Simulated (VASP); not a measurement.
## free-standing square Ni monolayer, spacing 2.778 A: magnetic anisotropy

Aim: the energy of free-standing square Ni monolayer, spacing 2.778 A with the moments along several directions.

Calculated with VASP 6.6.1; PBE, spin-polarised from a ferromagnetic start (one magnetic atom a cell); plane waves and PAW (Ni), in the first sound run; inputs show where later runs differ.

## (1) Starting point

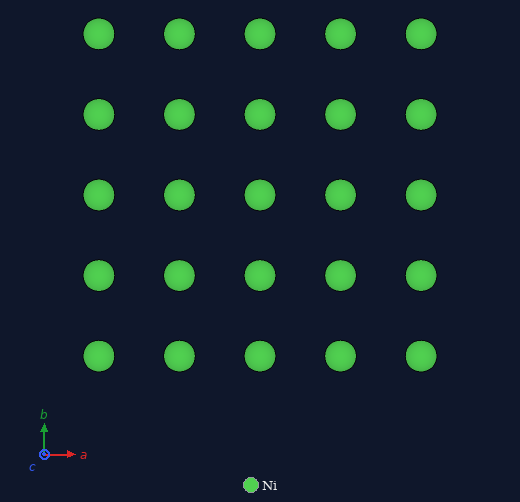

The cell as given, from above (nickel green). 4×4×1 cells are drawn. Some periodic images of atoms are drawn too.

The cell holds 1 atom: 1 Ni. Cell: a = 2.778 Å, b = 2.778 Å, c = 14.000 Å, α = 90.0°, β = 90.0°, γ = 90.0°. model lattice. Vacuum lies along c.

As a file:

```
Ni
1.0
     2.77800    0.00000    0.00000
     0.00000    2.77800    0.00000
     0.00000    0.00000   14.00000
Ni
1
Direct
  0.00000 0.00000 0.50000
```

## (2) Collinear ground state

The anisotropy comes from spin-orbit coupling, which is added later on top of this collinear state; its density is saved here.

Contents of INCAR:

```
SYSTEM = Ni
PREC = Normal
ENCUT = 350
EDIFF = 1E-07
NELM = 150
ISMEAR = 1
SIGMA = 0.1
LREAL = .FALSE.
ALGO = Normal
GGA = PE
NBANDS = 11
ISPIN = 2
MAGMOM = 1
LMAXMIX = 4
LORBIT = 11
LWAVE = .FALSE.
LCHARG = .TRUE.
KPAR = 4
AMIX = 0.2
BMIX = 1E-04
AMIX_MAG = 0.8
BMIX_MAG = 1E-04
LASPH = .TRUE.
```

Contents of POSCAR:

```
Ni
1.0
    2.7780000000      0.0000000000      0.0000000000
    0.0000000000      2.7780000000      0.0000000000
    0.0000000000      0.0000000000     14.0000000000
Ni
1
Direct
    0.0000000000      0.0000000000      0.5000000000
```

Contents of KPOINTS:

```
Automatic mesh
0
Gamma
12 12 1
0 0 0
```

Potentials, in the order of the species: Ni (PBE family, release 64).

On the command line:

```sh
$ mpirun -np 4 vasp_std
```

Log:

```text
[banner, memory and clock lines left out]
running    4 mpi-ranks, on    1 nodes
 distrk:  each k-point on    1 cores,    4 groups
 distr:  one band on    1 cores,    1 groups

 POSCAR found type information on POSCAR Ni
 POSCAR found :  1 types and       1 ions
 LDA part: xc-table for (Slater+PW92), standard interpolation
 POSCAR, INCAR and KPOINTS ok, starting setup
 FFT: planning ... GRIDC
 FFT: planning ... GRID_SOFT
 FFT: planning ... GRID
 WAVECAR not read
 entering main loop
       N       E                     dE             d eps       ncg     rms          rms(c)
DAV:   1     0.350894554514E+02    0.35089E+02   -0.27412E+03  1240   0.475E+02
DAV:   2    -0.252990983334E+01   -0.37619E+02   -0.36173E+02  1360   0.141E+02
DAV:   3    -0.338223552762E+01   -0.85233E+00   -0.84979E+00  1464   0.223E+01
DAV:   4    -0.339046630782E+01   -0.82308E-02   -0.82297E-02  1582   0.261E+00
DAV:   5    -0.339056716448E+01   -0.10086E-03   -0.10085E-03  1424   0.197E-01    0.653E+00
DAV:   6    -0.311072206766E+01    0.27985E+00   -0.43498E+00  1448   0.233E+01    0.323E+00
DAV:   7    -0.307453053839E+01    0.36192E-01   -0.23949E-01  1439   0.553E+00    0.166E+00
DAV:   8    -0.307372704897E+01    0.80349E-03   -0.60155E-02  1304   0.226E+00    0.981E-01
DAV:   9    -0.307859073236E+01   -0.48637E-02   -0.13880E-02  1313   0.952E-01    0.865E-01
DAV:  10    -0.307760853889E+01    0.98219E-03   -0.75442E-03  1286   0.941E-01    0.724E-01
DAV:  11    -0.306663178008E+01    0.10977E-01   -0.16288E-02  1286   0.162E+00    0.486E-01
DAV:  12    -0.307949505999E+01   -0.12863E-01   -0.59157E-03  1286   0.916E-01    0.177E-01
DAV:  13    -0.308020653444E+01   -0.71147E-03   -0.10969E-03  1283   0.343E-01    0.872E-02
DAV:  14    -0.308065391210E+01   -0.44738E-03   -0.26495E-04  1268   0.183E-01    0.402E-02
DAV:  15    -0.308079673691E+01   -0.14282E-03   -0.61130E-05  1265   0.747E-02    0.253E-02
DAV:  16    -0.308081521832E+01   -0.18481E-04   -0.16314E-05  1300   0.367E-02    0.236E-02
DAV:  17    -0.308080427217E+01    0.10946E-04   -0.47615E-05  1282   0.751E-02    0.100E-02
DAV:  18    -0.308082407403E+01   -0.19802E-04   -0.33638E-06  1268   0.178E-02    0.397E-03
DAV:  19    -0.308082935087E+01   -0.52768E-05   -0.64346E-07  1271   0.851E-03    0.942E-04
DAV:  20    -0.308082962096E+01   -0.27009E-06   -0.45056E-08  1234   0.218E-03    0.420E-04
DAV:  21    -0.308082962593E+01   -0.49649E-08   -0.15949E-08  1010   0.124E-03
   1 F= -.30808296E+01 E0= -.30806677E+01  d E =-.485874E-03  mag=     0.9580
```

Run time: 14 s. Hardware: 4 MPI ranks of AMD EPYC 7R43, shared host; peak memory 0.49 GiB; 52 s of CPU time.

Lines that name or quote the potential files are left out of all logs, and their timing lines are given in words.

Parts of OUTCAR (step 2):

```text
ion  position               nearest neighbor table
   1  0.000  0.000  0.500-

  LATTYP: Found a simple tetragonal cell.
 ALAT       =     2.7780000000
 C/A-ratio  =     5.0395968323

 Subroutine GETGRP returns: Found 16 space group operations
 (whereof 16 operations were pure point group operations)

The static configuration has the point symmetry D_4h.

 Found     28 irreducible k-points:

   k-points           NKPTS =     28   k-points in BZ     NKDIM =     28   number of bands    NBANDS=     11

   dimension x,y,z NGX =    14 NGY =   14 NGZ =   64
   dimension x,y,z NGXF=    28 NGYF=   28 NGZF=  128

   ENCUT  =  350.0 eV  25.72 Ry    5.07 a.u.   4.24  4.24 21.36*2*pi/ulx,y,z

   NELECT =      10.0000    total number of electrons

 k-points in reciprocal lattice and weights: Automatic mesh
   0.00000000  0.00000000  0.00000000       0.007
   0.08333333  0.00000000  0.00000000       0.028
   0.16666667  0.00000000  0.00000000       0.028
   0.25000000  0.00000000  0.00000000       0.028
   0.33333333  0.00000000  0.00000000       0.028
   0.41666667  0.00000000  0.00000000       0.028
   0.50000000  0.00000000  0.00000000       0.014
   0.08333333  0.08333333  0.00000000       0.028
   0.16666667  0.08333333  0.00000000       0.056
[...]
0.50000000  0.41666667  0.00000000       0.028
   0.50000000  0.50000000  0.00000000       0.007

 average (electrostatic) potential at core
       1 -94.1183

 E-fermi :  -3.4084

 spin component 1
 k-point     1 :       0.0000    0.0000    0.0000
  band No.  band energies     occupation
    ...
      2      -5.5502      1.00000
      3      -4.6019      1.00000
      4      -4.5406      1.00000
      5      -4.5406      1.00000
      6      -4.3093      1.00000
      7      -1.7164     -0.00000
      8       1.1717      0.00000
      9       2.3246      0.00000
     10       2.7179      0.00000
     11       5.7892      0.00000

 k-point     2 :       0.0833    0.0000    0.0000
  band No.  band energies     occupation
    ...
      2      -5.5125      1.00000
      3      -4.6115      1.00000
      4      -4.5810      1.00000
      5      -4.5367      1.00000
      6      -4.3384      1.00000
      7      -1.5379     -0.00000
      8       1.3035      0.00000
      9       2.4644      0.00000
     10       2.8479      0.00000
     11       5.9286      0.00000

 k-point     3 :       0.1667    0.0000    0.0000
  band No.  band energies     occupation
    ...
      2      -5.3881      1.00000
      3      -4.7821      1.00000
      4      -4.5260      1.00000
      5      -4.5221      1.00000
      6      -4.4168      1.00000
      7      -1.0382      0.00000
      8       1.6994      0.00000
      9       2.8814      0.00000
     10       3.2384      0.00000
     11       6.3430      0.00000

 k-point     4 :       0.2500    0.0000    0.0000
  band No.  band energies     occupation
    ...
      2      -5.0908      1.00000
      3      -4.9784      1.00000
      4      -4.5213      1.00000
      5      -4.5114      1.00000
      6      -4.4349      1.00000
      7      -0.2770      0.00000
      8       2.3601      0.00000
      9       3.5674      0.00000
     10       3.8841      0.00000
     11       4.9547      0.00000

 k-point     5 :       0.3333    0.0000    0.0000
  band No.  band energies     occupation
    ...
      2      -5.1475      1.00000
      3      -4.6231      1.00000
      4      -4.4968      1.00000
      5      -4.4635      1.00000
      6      -4.2256      1.00000
      7       0.7016      0.00000
      8       2.5713      0.00000
      9       3.3096      0.00000
     10       4.5011      0.00000
     11       4.8283      0.00000

 k-point     6 :       0.4167    0.0000    0.0000
  band No.  band energies     occupation
      1      -5.5383      1.00000
      2      -5.2592      1.00000
      3      -4.6960      1.00000
      4      -4.4861      1.00000
      5      -4.3192      1.00000
      6      -3.0810     -0.00002
      7       0.4865      0.00000
      8       1.8238      0.00000
      9       4.5014      0.00000
     10       5.3260      0.00000
    ...

  Total       -3.2141673     -3.2141673     -0.0430277      0.0000000      0.0000000      0.0000000
  in kB      -47.6635679    -47.6635679     -0.6380664      0.0000000      0.0000000      0.0000000
  external PRESSURE =     -31.9884007 kB  Pullay stress =       0.0000000 kB

  energy-cutoff  :      350.00
  volume of cell :      108.04
      direct lattice vectors                 reciprocal lattice vectors
     2.778000000  0.000000000  0.000000000     0.359971202  0.000000000  0.000000000
     0.000000000  2.778000000  0.000000000     0.000000000  0.359971202  0.000000000
     0.000000000  0.000000000 14.000000000     0.000000000  0.000000000  0.071428571

 POSITION                                       TOTAL-FORCE (eV/Angst)
 -----------------------------------------------------------------------------------
      0.00000      0.00000      7.00000         0.000000      0.000000      0.000000
 -----------------------------------------------------------------------------------
    total drift:                               -0.000000      0.000000      0.000000

  FREE ENERGIE OF THE ION-ELECTRON SYSTEM (eV)
  ---------------------------------------------------
  free  energy   TOTEN  =        -3.0808296259 eV

  energy  without entropy=       -3.0803437517  energy(sigma->0) =       -3.08066767

 total charge
# of ion       s       p       d       tot
------------------------------------------
    1        0.398   0.099   8.267   8.765

 magnetization (x)
# of ion       s       p       d       tot
------------------------------------------
    1       -0.000  -0.007   1.003   0.995

[... 6 further parts left out ...]
```

The cell holds one magnetic atom, so no antiferromagnetic order fits into it.

This step gave:

| Item | Value |
| --- | --- |
| electronic cycles | 21 |
| electrons | 10 |
| free energy (TOTEN) | -3.081 eV |
| energy at zero smearing | -3.081 eV |
| Fermi energy | -3.408 eV |
| moment of the cell, from the last line of the log | 0.96 μB |
| metallic | yes |

Spin moment in the PAW sphere by atom:

```csv
atom,spin moment in the PAW sphere (μB)
Ni1,0.995
```

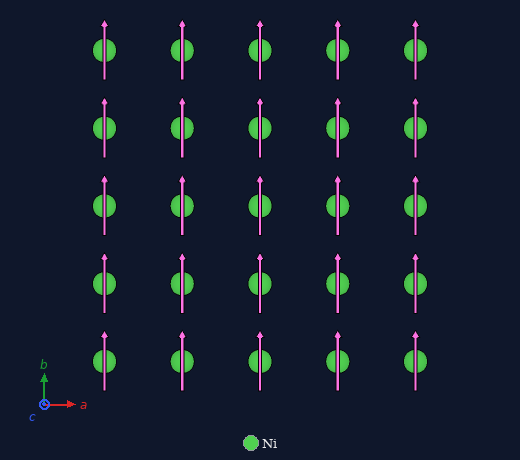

Spin moment in the PAW sphere as arrows, the longest 0.995 μB. Up and down stand for the sign. Arrows give size and sign along the axis of quantisation, drawn up and down the page. 4×4×1 cells are drawn. Some periodic images of atoms are drawn too.

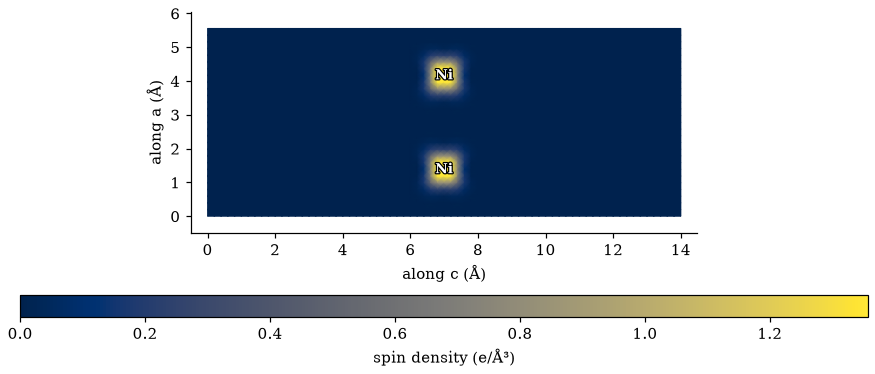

Spin density in the ca plane at fractional y = 0.000, with atoms of Ni within 0.2 Å of it. The map starts off the cell's origin, so that atoms lie inside it.

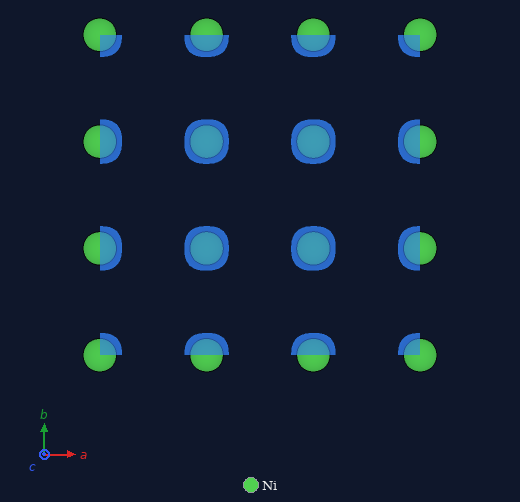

Surface of spin density = 0.28 e/Å³, which holds about 70 % of the integral of its size. 3×3×1 cells are drawn.

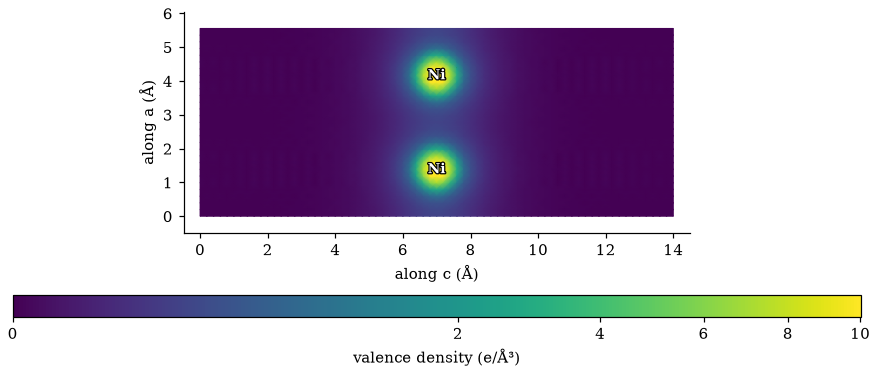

Valence density in the ca plane at fractional y = 0.000, with atoms of Ni within 0.2 Å of it. It is the smooth field of the valence electrons, not physical close to the nuclei. The map starts off the cell's origin, so that atoms lie inside it. The colour scale is stretched toward low values.

## (3) Spin-orbit coupling, axis 0×0×1

This step: PBE, spin-orbit coupling, spin-polarised from a ferromagnetic start (one magnetic atom a cell); plane waves and PAW (Ni) (VASP 6.6.1).

SAXIS turns the moments; symmetry is off, so that every direction uses the same k-points.

Contents of INCAR:

```
SYSTEM = Ni
PREC = Normal
ENCUT = 350
EDIFF = 1E-08
NELM = 150
ISMEAR = 1
SIGMA = 0.1
LREAL = .FALSE.
ALGO = Normal
GGA = PE
LNONCOLLINEAR = .TRUE.
MAGMOM = 0 0 0.995
NBANDS = 22
GGA_COMPAT = .FALSE.
LASPH = .TRUE.
LSORBIT = .TRUE.
LORBMOM = .TRUE.
ISYM = -1
LMAXMIX = 4
LORBIT = 11
LWAVE = .FALSE.
LCHARG = .FALSE.
KPAR = 4
AMIX = 0.2
BMIX = 1E-04
AMIX_MAG = 0.8
BMIX_MAG = 1E-04
SAXIS = 0 0 1
ICHARG = 11
ISIF = 0
```

POSCAR is that of step 2.

KPOINTS is that of step 2.

The run starts from files that an earlier step left in the folder.

On the command line:

```sh
$ mpirun -np 4 vasp_ncl
```

Log:

```text
[banner, memory and clock lines left out]
running    4 mpi-ranks, on    1 nodes
 distrk:  each k-point on    1 cores,    4 groups
 distr:  one band on    1 cores,    1 groups

 POSCAR found type information on POSCAR Ni
 POSCAR found :  1 types and       1 ions
 LDA part: xc-table for (Slater+PW92), standard interpolation
 WARNING: stress and forces are not correct
 POSCAR, INCAR and KPOINTS ok, starting setup
 FFT: planning ... GRIDC
 FFT: planning ... GRID_SOFT
 FFT: planning ... GRID
 WAVECAR not read
 charge density read from file: CHGCAR, Ni
magnetization read from file: component  1
 WARNING: random wavefunctions but no delay for mixing, default for NELMDL
 entering main loop
       N       E                     dE             d eps       ncg     rms          rms(c)
DAV:   1     0.407372548554E+02    0.40737E+02   -0.28650E+03  6360   0.515E+02
DAV:   2    -0.158566551903E+01   -0.42323E+02   -0.39914E+02  7136   0.156E+02
DAV:   3    -0.307914182380E+01   -0.14935E+01   -0.14828E+01  7428   0.353E+01
DAV:   4    -0.309384313141E+01   -0.14701E-01   -0.14698E-01  8208   0.385E+00
DAV:   5    -0.309401360223E+01   -0.17047E-03   -0.17047E-03  7440   0.287E-01
DAV:   6    -0.309402322275E+01   -0.96205E-05   -0.96205E-05  8976   0.543E-02
DAV:   7    -0.309402330311E+01   -0.80361E-07   -0.80126E-07  7722   0.519E-03
DAV:   8    -0.309402330560E+01   -0.24831E-08   -0.26570E-08  6984   0.680E-04
   1 F= -.30940233E+01 E0= -.30937755E+01  d E =-.743529E-03  mag=     0.0000     0.0000     0.9580
```

Wall time 27 s (4 MPI ranks); peak memory 1.3 GiB; 1.7 min of CPU time.

OUTCAR, selected parts (step 3):

```text
 Found    144 irreducible k-points:

   k-points           NKPTS =    144   k-points in BZ     NKDIM =    144   number of bands    NBANDS=     22

   NELECT =      10.0000    total number of electrons

 E-fermi :  -3.3988

 k-point     1 :       0.0000    0.0000    0.0000
  band No.  band energies     occupation
    ...
      5      -4.6114      1.00000
      6      -4.6110      1.00000
      7      -4.4843      1.00000
      8      -4.3080      1.00000
      9      -4.0915      1.00000
     10      -3.2624     -0.03299
     11      -3.1844     -0.00489
     12      -3.1711     -0.00295
     13      -1.7393     -0.00000
     14      -1.7162     -0.00000
    ...

 k-point     2 :       0.0833    0.0000    0.0000
  band No.  band energies     occupation
    ...
      5      -4.6511      1.00000
      6      -4.5908      1.00000
      7      -4.5060      1.00000
      8      -4.3368      1.00000
      9      -4.0710      1.00000
     10      -3.3425      0.09730
     11      -3.2172     -0.01380
     12      -3.1972     -0.00758
     13      -1.5375     -0.00000
     14      -1.5266     -0.00000
    ...

 POSITION                                       TOTAL-FORCE (eV/Angst)
 -----------------------------------------------------------------------------------
      0.00000      0.00000      7.00000         0.000000      0.000000     -0.000001
 -----------------------------------------------------------------------------------
    total drift:                                0.000000      0.000000     -0.000001

  FREE ENERGIE OF THE ION-ELECTRON SYSTEM (eV)
  ---------------------------------------------------
  free  energy   TOTEN  =        -3.0940233056 eV

  energy  without entropy=       -3.0932797764  energy(sigma->0) =       -3.09377546

 orbital moment (x)

 # of ion     p       d       tot
 ----------------------------------------
  1        -0.000   0.000   0.000
 ----------------------------------------
           -0.000   0.000   0.000

 orbital moment (y)

 # of ion     p       d       tot
 ----------------------------------------
  1        -0.000  -0.000  -0.000
 ----------------------------------------
           -0.000  -0.000  -0.000

 orbital moment (z)

 # of ion     p       d       tot
 ----------------------------------------
  1         0.001   0.168   0.169
 ----------------------------------------
            0.001   0.168   0.169

 Spin-Orbit-Coupling matrix elements
 Ion:    1  E_soc:     -0.0255277

 total charge
# of ion       s       p       d       tot
------------------------------------------
    1        0.398   0.099   8.266   8.764

 magnetization (x)
# of ion       s       p       d       tot
------------------------------------------
    1       -0.000   0.000   0.000   0.000

 magnetization (y)
# of ion       s       p       d       tot
------------------------------------------
    1        0.000   0.000   0.000   0.000

 magnetization (z)
# of ion       s       p       d       tot
------------------------------------------
    1       -0.001  -0.007   0.995   0.987

[... 4 parts as in an earlier step ...]

[... 6 further parts left out ...]
```

Numbers from this step:

```
electronic cycles                                 : 8
free energy (TOTEN)                               : -3.094 eV
energy at zero smearing                           : -3.094 eV
Fermi energy                                      : -3.399 eV
moment of the cell, from the last line of the log : 0, 0, 0.9580 μB
```

Orbital moment by atom:

| atom | x (μB) | y (μB) | z (μB) | size |
| --- | --- | --- | --- | --- |
| Ni1 | 0.000 | 0.000 | 0.169 | 0.169 |

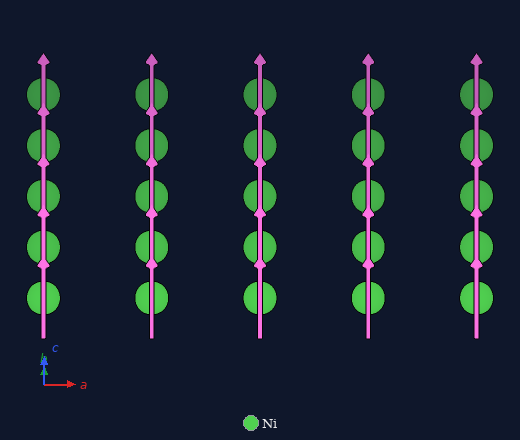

Orbital moment as arrows, the longest 0.169 μB. 4×4×1 cells are drawn. Some periodic images of atoms are drawn too.

On-site spin-orbit energy by atom:

```csv
atom,on-site spin-orbit energy (eV)
Ni1,-0.0255
```

Spin moments are printed in the frame of SAXIS, so no table in Cartesian axes is made from them.

Energy at zero smearing: -3.09378 eV.

[end of part 1 of 2]

[Lines on the potential files, build, host, timing and source positions are cut from VASP's logs without a mark.]

[Logs are printed without paths, hosts, clocks, repeated set-up lines and the standing remarks that a program may print on its own settings, such as how far it seeks lower states.]

[Hosts, paths, dates, database ids (printed as entryN), source tags and the programs' standing remarks are cut or masked in the printed files.]

[Runs that stopped without an error message from VASP are left out.]

[In band tables of VASP the shares of atoms and orbitals are scaled to a sum of 1 inside the atoms' spheres.]
